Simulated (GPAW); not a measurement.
# Charge redistribution in ZrPt₃

ZrPt₃ in the cubic space group Pm3̄m; a = 4.044 Å. Plotted is the PBE density from GPAW (a 450 eV cutoff and 6 × 6 × 6 k-points) minus the superposed densities of free spherical atoms, in a plane that holds the shortest Pt–Pt distance. The cell and the atoms were relaxed with PBE first. Green marks more electrons than in the free atoms, pink fewer; grey discs hide the 0.65 Å about each nucleus in or near the plane. Values under −0.11 e/Å³, found near nuclei, share the last colour.

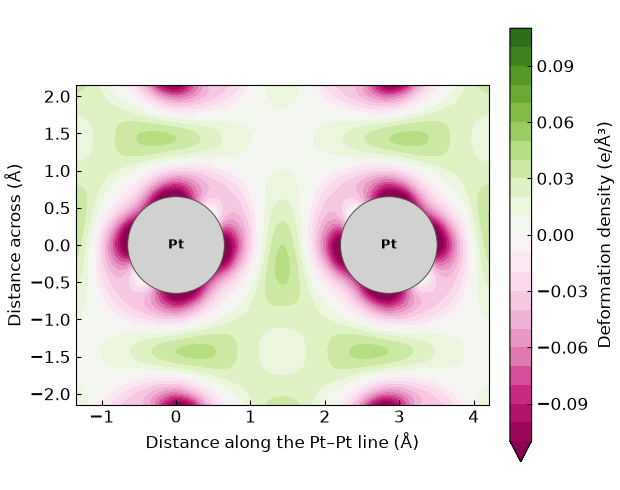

The two atoms are 2.86 Å apart, and the deformation density between them is highest about halfway, at 0.046 e/Å³. There is no strong ridge between the nuclei, as is usual for metals, whose bonding electrons are spread over the whole crystal. Counted over the region closer to an atom than to any other, the charges are Pt −0.03 e and Zr +0.10 e (positive where electrons were lost). Whether ZrPt₃ takes this structure at room conditions isn't tested here.

Unless a measurement is named, the values are calculated.

Cost of the run (GPAW, SCF and density, PBE, ZrPt3, 4 atoms, k-mesh 6×6×6, cutoff 450 eV): 18 s of wall time on 4 MPI ranks of Arm Neoverse N1, shared host.
